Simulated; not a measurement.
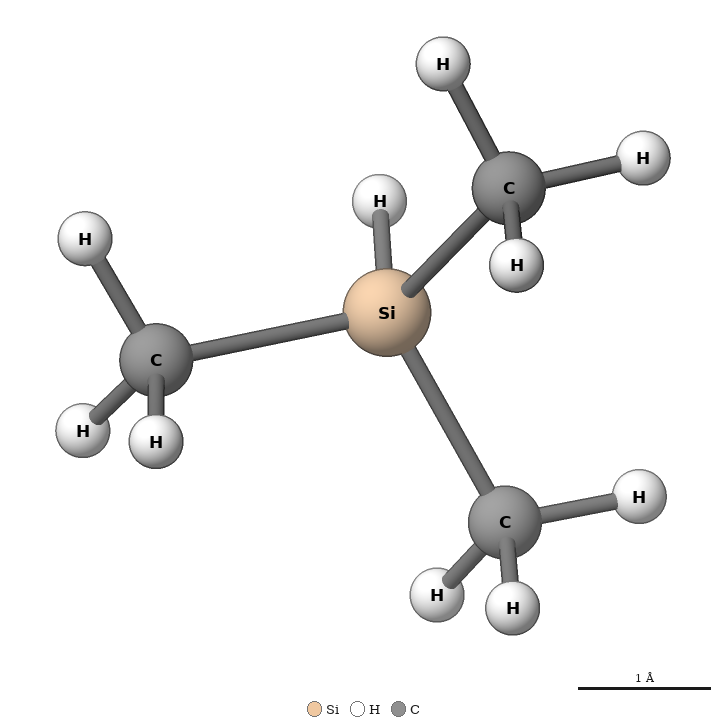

Rendered structure (ball-and-stick style).

The computed structure is the end point of a PBE0-D4/def2-TZVP optimisation.

> Which formula does it have?

C3H10Si, 14 atoms: 3 carbon, 10 hydrogen and 1 silicon.

> How many bonds of each kind are drawn?

9 C–H, 3 C–Si, 1 Si–H. Sticks follow a distance rule.

Run time: the PBE0-D4/def2-TZVP relaxation behind this needed 9 s (wall time) on one NVIDIA H100 GPU, with 5 threads of AMD EPYC 7R13. Shared host and GPU; development build.
